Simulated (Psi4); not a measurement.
## Single-point calculation, with input and output: Si₂NH₆

The run: single-point calculation of Si₂NH₆, multiplicity 2. Method and program: MP2/def2-TZVP, UHF (Psi4 1.11).

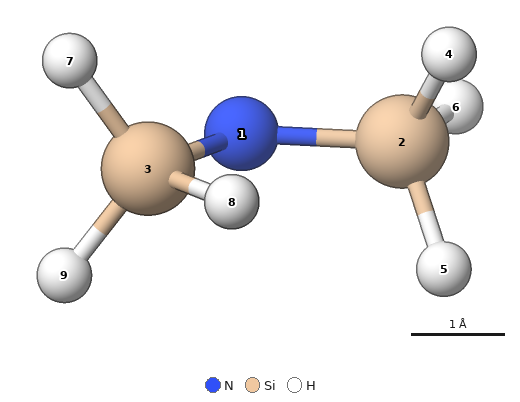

*The structure (ball-and-stick view, seen at a tilt; atoms are numbered from 1 in the order of the input).*

## Results in brief

```csv
quantity,value
outcome,converged
total energy,−636.238777 hartree
SCF energy,−635.837320 hartree
MP2 energy,−636.238777 hartree
correlation energy,−0.401457 hartree
basis functions,141
⟨S²⟩,0.760
hardware,"1 thread of Intel Xeon @ 2.50GHz (Skylake/Cascade Lake), 96 GiB of memory available, shared host"
wall time,4.8 s
peak memory,0.27 GiB
```

## Input (h6nsi2.in)
```
memory 1600 MB

molecule {
  0 2
  N     -0.00130391    -0.00017008     0.00066140
  Si     1.48317045     0.21176271     2.91694345
  Si    -0.50189236    -2.93457460    -1.37471906
  H      0.03811578    -1.14834877     4.90593689
  H      4.07825574    -0.86139386     2.82865545
  H      1.63038011     2.94013039     3.57951923
  H     -3.23857484    -3.42707502    -1.77689058
  H      0.53972468    -4.86625264     0.38257505
  H      0.79933525    -3.14070592    -3.85630741
  units bohr
  symmetry c1
}

set {
  reference       uhf
  num_frozen_docc 11
}

result, w = energy("mp2/def2-TZVP", return_wfn=True)
```

Run as:
```bash
psi4 -n 1 h6nsi2.in h6nsi2.out
```

## What the program printed
```
Psi4 1.11 release

    SCF Algorithm Type (re)set to DF.

   => Loading Basis Set <=

    Name: DEF2-TZVP
    Role: ORBITAL
    Keyword: BASIS

         ---------------------------------------------------------
                                   SCF
                              UHF Reference
                        1 Threads,   1525 MiB Core
         ---------------------------------------------------------

  ==> Geometry <==

    Molecular point group: c1
    Full point group: C1

    Geometry (in Bohr), charge = 0, multiplicity = 2:

       Center              X                  Y                   Z               Mass
    ------------   -----------------  -----------------  -----------------  -----------------
         N           -0.413285888854     1.141404931222    -0.647554158042    14.003074004430
         SI           1.071188471146     1.353337721222     2.268727891958    27.976926534650
         SI          -0.913874338854    -1.792999588778    -2.022934618042    27.976926534650
         H           -0.373866198854    -0.006773758778     4.257721331958     1.007825032230
         H            3.666273761146     0.280181151222     2.180439891958     1.007825032230
         H            1.218398131146     4.081705401222     2.931303671958     1.007825032230
         H           -3.650556818854    -2.285500008778    -2.425106138042     1.007825032230
         H            0.127742701146    -3.724677628778    -0.265640508042     1.007825032230
         H            0.387353271146    -1.999130908778    -4.504522968042     1.007825032230

  Running in c1 symmetry.

  Rotational constants: A =      0.85307  B =      0.10768  C =      0.10240 [cm^-1]
  Rotational constants: A =  25574.40475  B =   3228.22611  C =   3069.99978 [MHz]
  Nuclear repulsion =  147.187295384981354

  Charge       = 0
  Multiplicity = 2
  Electrons    = 41
  Nalpha       = 21
  Nbeta        = 20

  ==> Algorithm <==

  SCF Algorithm Type is DF.
  DIIS enabled.
  MOM disabled.
  Fractional occupation disabled.
  Guess Type is SAD.
  Energy threshold   = 1.00e-08
  Density threshold  = 1.00e-08
  Integral threshold = 1.00e-12

  ==> Primary Basis <==

  Basis Set: DEF2-TZVP
    Blend: DEF2-TZVP
    Number of shells: 61
    Number of basis functions: 141
    Number of Cartesian functions: 156
    Spherical Harmonics?: true
    Max angular momentum: 3

   => Loading Basis Set <=

    Name: (DEF2-TZVP AUX)
    Role: JKFIT
    Keyword: DF_BASIS_SCF

  ==> Integral Setup <==

  DFHelper Memory: AOs need 0.069 GiB; user supplied 1.118 GiB.
  SCF_SUBTYPE=INCORE selected. In-core MEM_DF algorithm will be used.
  Using in-core AOs.

  ==> MemDFJK: Density-Fitted J/K Matrices <==

    J tasked:                   Yes
    K tasked:                   Yes
    wK tasked:                   No
    Memory [MiB]:              1144
    Algorithm:                 Core
    Schwarz Cutoff:           1E-12
    Mask sparsity (%):       2.6055
    Fitting Condition:        1E-10

   => Auxiliary Basis Set <=

  Basis Set: (DEF2-TZVP AUX)
    Blend: DEF2-UNIVERSAL-JKFIT
    Number of shells: 137
    Number of basis functions: 441
    Number of Cartesian functions: 523
    Spherical Harmonics?: true
    Max angular momentum: 4

  Minimum eigenvalue in the overlap matrix is 1.6491381569E-03.
  Reciprocal condition number of the overlap matrix is 2.7549824198E-04.
    Using symmetric orthogonalization.

  ==> Pre-Iterations <==

  SCF Guess: Superposition of Atomic Densities via on-the-fly atomic UHF (no occupation information).

   -------------------------
    Irrep   Nso     Nmo
   -------------------------
     A        141     141
   -------------------------
    Total     141     141
   -------------------------

  ==> Iterations <==

                           Total Energy        Delta E     RMS |[F,P]|

   @DF-UHF iter SAD:  -634.91838390414784   -6.34918e+02   0.00000e+00
   @DF-UHF iter   1:  -635.61310628934700   -6.94722e-01   3.63723e-03 ADIIS/DIIS
   @DF-UHF iter   2:  -635.73940568208548   -1.26299e-01   2.81140e-03 ADIIS/DIIS
   @DF-UHF iter   3:  -635.82248858070977   -8.30829e-02   5.69348e-04 ADIIS/DIIS
   @DF-UHF iter   4:  -635.83519994344033   -1.27114e-02   2.03045e-04 ADIIS/DIIS
   @DF-UHF iter   5:  -635.83701747845953   -1.81754e-03   7.86926e-05 DIIS
   @DF-UHF iter   6:  -635.83725197568720   -2.34497e-04   3.85015e-05 DIIS
   @DF-UHF iter   7:  -635.83731096762017   -5.89919e-05   1.32488e-05 DIIS
   @DF-UHF iter   8:  -635.83731911021334   -8.14259e-06   4.03828e-06 DIIS
   @DF-UHF iter   9:  -635.83731983930647   -7.29093e-07   1.22082e-06 DIIS
   @DF-UHF iter  10:  -635.83731990604133   -6.67349e-08   3.47418e-07 DIIS
   @DF-UHF iter  11:  -635.83731991069908   -4.65775e-09   9.78170e-08 DIIS
   @DF-UHF iter  12:  -635.83731991103230   -3.33216e-10   2.75818e-08 DIIS
   @DF-UHF iter  13:  -635.83731991106401   -3.17186e-11   1.16125e-08 DIIS
   @DF-UHF iter  14:  -635.83731991107084   -6.82121e-12   5.67795e-09 DIIS
  Energy and wave function converged.

  ==> Post-Iterations <==

   @Spin Contamination Metric:   9.536032978E-03
   @S^2 Expected:                7.500000000E-01
   @S^2 Observed:                7.595360330E-01
   @S   Expected:                5.000000000E-01
   @S   Observed:                5.000000000E-01

    Orbital Energies [Eh]
    ---------------------

    Alpha Occupied:

       1A    -68.789188     2A    -68.788014     3A    -15.580689
       4A     -6.137804     5A     -6.136578     6A     -4.244316
       7A     -4.244189     8A     -4.244166     9A     -4.243119
      10A     -4.243000    11A     -4.242798    12A     -1.149175
      13A     -0.745437    14A     -0.687547    15A     -0.578738
      16A     -0.547178    17A     -0.541339    18A     -0.494394
      19A     -0.474220    20A     -0.455414    21A     -0.436756

    Alpha Virtual:

      22A      0.104903    23A      0.144941    24A      0.147387
      25A      0.154586    26A      0.164560    27A      0.171317
      28A      0.189050    29A      0.210818    30A      0.269130
      31A      0.275874    32A      0.289648    33A      0.294018
      34A      0.345064    35A      0.364177    36A      0.366313
      37A      0.367297    38A      0.386590    39A      0.402859
      40A      0.403133    41A      0.428316    42A      0.442121
      43A      0.464909    44A      0.467871    45A      0.552206
      46A      0.570310    47A      0.581196    48A      0.595642
      49A      0.606885    50A      0.665642    51A      0.737725
      52A      0.737996    53A      0.761806    54A      0.789245
      55A      0.812837    56A      0.815160    57A      0.851039
      58A      1.073429    59A      1.086609    60A      1.103842
      61A      1.123027    62A      1.153576    63A      1.157716
      64A      1.198304    65A      1.199858    66A      1.225035
      67A      1.244248    68A      1.255923    69A      1.261800
      70A      1.277864    71A      1.295155    72A      1.305727
      73A      1.308740    74A      1.342895    75A      1.380962
      76A      1.395688    77A      1.424493    78A      1.447798
      79A      1.491633    80A      1.519643    81A      1.569911
      82A      1.580223    83A      1.594701    84A      1.612672
      85A      1.724154    86A      1.752502    87A      1.795710
      88A      1.816878    89A      1.949556    90A      1.990676
      91A      2.036311    92A      2.109313    93A      2.125180
      94A      2.136776    95A      2.151621    96A      2.169131
      97A      2.208826    98A      2.232739    99A      2.248195
     100A      2.272526   101A      2.281562   102A      2.314442
     103A      2.336288   104A      2.355299   105A      2.553174
     106A      2.560510   107A      2.583167   108A      2.591293
     109A      2.671774   110A      2.674286   111A      2.743552
     112A      2.764905   113A      2.937111   114A      2.965437
     115A      3.097791   116A      3.133007   117A      3.165756
     118A      3.189865   119A      3.206010   120A      3.353063
     121A      4.299284   122A      4.306801   123A      4.419143
     124A      4.475095   125A      4.492099   126A      4.658372
     127A      4.660761   128A      5.126884   129A      5.154386
     130A      5.275684   131A      5.527499   132A      5.529939
     133A      6.731315   134A      6.735798   135A      6.753543
     136A      6.835395   137A      7.119673   138A      7.195245
     139A     11.618351   140A     11.697558   141A     33.090775

    Beta Occupied:

       1A    -68.789829     2A    -68.788668     3A    -15.553384
       4A     -6.138630     5A     -6.137418     6A     -4.245566
       7A     -4.245170     8A     -4.244678     9A     -4.244340
      10A     -4.244007    11A     -4.243367    12A     -1.033278
      13A     -0.737958    14A     -0.673548    15A     -0.531538
      16A     -0.524191    17A     -0.498873    18A     -0.484338
      19A     -0.469743    20A     -0.409994

    Beta Virtual:

      21A      0.033464    22A      0.108619    23A      0.145111
      24A      0.148685    25A      0.157602    26A      0.166132
      27A      0.190953    28A      0.201563    29A      0.211523
      30A      0.268247    31A      0.279999    32A      0.293625
      33A      0.294762    34A      0.346964    35A      0.365351
      36A      0.372465    37A      0.387698    38A      0.390933
      39A      0.407721    40A      0.417938    41A      0.434373
      42A      0.442889    43A      0.466219    44A      0.493316
      45A      0.557062    46A      0.574409    47A      0.592241
      48A      0.610006    49A      0.662818    50A      0.681191
      51A      0.738916    52A      0.752907    53A      0.766920
      54A      0.797184    55A      0.818488    56A      0.818544
      57A      0.856773    58A      1.084462    59A      1.100382
      60A      1.107051    61A      1.125382    62A      1.157775
      63A      1.183368    64A      1.200812    65A      1.204708
      66A      1.228426    67A      1.247747    68A      1.257854
      69A      1.263461    70A      1.278781    71A      1.299113
      72A      1.307891    73A      1.315896    74A      1.347627
      75A      1.382784    76A      1.397221    77A      1.438776
      78A      1.458965    79A      1.491859    80A      1.522598
      81A      1.574577    82A      1.581364    83A      1.597271
      84A      1.615705    85A      1.759558    86A      1.790979
      87A      1.797448    88A      1.818601    89A      1.982081
      90A      1.992041    91A      2.044150    92A      2.121439
      93A      2.126731    94A      2.139719    95A      2.153315
      96A      2.172128    97A      2.211762    98A      2.236700
      99A      2.254085   100A      2.284732   101A      2.285611
     102A      2.321242   103A      2.341610   104A      2.360582
     105A      2.557073   106A      2.572229   107A      2.601165
     108A      2.627415   109A      2.676180   110A      2.677467
     111A      2.771059   112A      2.794600   113A      2.943293
     114A      2.968258   115A      3.107852   116A      3.135778
     117A      3.166483   118A      3.192515   119A      3.214271
     120A      3.374807   121A      4.349199   122A      4.354181
     123A      4.458688   124A      4.511537   125A      4.532789
     126A      4.671313   127A      4.679437   128A      5.194674
     129A      5.217807   130A      5.338772   131A      5.542516
     132A      5.553117   133A      6.730994   134A      6.735430
     135A      6.753211   136A      6.835071   137A      7.119705
     138A      7.195264   139A     11.617876   140A     11.697074
     141A     33.107340

    Final Occupation by Irrep:
              A
    DOCC [    20 ]
    SOCC [     1 ]
    NA   [    21 ]
    NB   [    20 ]

  @DF-UHF Final Energy:  -635.83731991107084

   => Energetics <=

    Nuclear Repulsion Energy =            147.1872953849813541
    One-Electron Energy =               -1172.8066566629613590
    Two-Electron Energy =                 389.7820413669091977
    Total Energy =                       -635.8373199110708356

  UHF NO Occupations:
  HONO-2 :   19  A 1.9991756
  HONO-1 :   20  A 1.9974627
  HONO-0 :   21  A 1.0000000
  LUNO+0 :   22  A 0.0025373
  LUNO+1 :   23  A 0.0008244
  LUNO+2 :   24  A 0.0006497
  LUNO+3 :   25  A 0.0005178

Computation Completed

Properties will be evaluated at   0.000000,   0.000000,   0.000000 [a0]

Properties computed using the SCF density matrix

 Multipole Moments:

 ------------------------------------------------------------------------------------
     Multipole            Electronic (a.u.)      Nuclear  (a.u.)        Total (a.u.)
 ------------------------------------------------------------------------------------

 L = 1.  Multiply by 2.5417464519 to convert [e a0] to [Debye]
 Dipole X            :         -0.6194047            0.6847415            0.0653368
 Dipole Y            :          1.5366003           -1.8196274           -0.2830271
 Dipole Z            :         -0.9938843            1.0824220            0.0885377
 Magnitude           :                                                    0.3036645

 ------------------------------------------------------------------------------------

	total time  =          2 seconds =       0.03 minutes

  //>>>>>>>>>>>>>>>>>>>>>>>>>>>>>>>>>>>//
  //               DFMP2               //
  //<<<<<<<<<<<<<<<<<<<<<<<<<<<<<<<<<<<//

   => Loading Basis Set <=

    Name: (DEF2-TZVP AUX)
    Role: RIFIT
    Keyword: DF_BASIS_MP2

	 --------------------------------------------------------
	                          DF-MP2
	      2nd-Order Density-Fitted Moller-Plesset Theory
	              UMP2 Wavefunction,   1 Threads

	 --------------------------------------------------------

	 --------------------------------------------------------
	                 NBF =   141, NAUX =   392
	 --------------------------------------------------------
	   CLASS    FOCC     OCC    AOCC    AVIR     VIR    FVIR
	   ALPHA      11      21      10     120     120       0
	    BETA      11      20       9     121     121       0
	 --------------------------------------------------------

	-----------------------------------------------------------
	 ==================> DF-MP2 Energies <====================
	-----------------------------------------------------------
	 Reference Energy          =    -635.8373199110708356 [Eh]
	 Singles Energy            =      -0.0000000000000000 [Eh]
	 Same-Spin Energy          =      -0.0737946717831904 [Eh]
	 Opposite-Spin Energy      =      -0.3276627412234717 [Eh]
	 Correlation Energy        =      -0.4014574130066621 [Eh]
	 Total Energy              =    -636.2387773240775459 [Eh]
	-----------------------------------------------------------
	 ================> DF-SCS-MP2 Energies <==================
	-----------------------------------------------------------
	 SCS Same-Spin Scale       =       0.3333333333333333 [-]
	 SCS Opposite-Spin Scale   =       1.2000000000000000 [-]
	 SCS Same-Spin Energy      =      -0.0245982239277301 [Eh]
	 SCS Opposite-Spin Energy  =      -0.3931952894681660 [Eh]
	 SCS Correlation Energy    =      -0.4177935133958962 [Eh]
	 SCS Total Energy          =    -636.2551134244666855 [Eh]
	-----------------------------------------------------------

	total time  =          1 seconds =       0.02 minutes

    Psi4 run time: 0:00:03.28
```
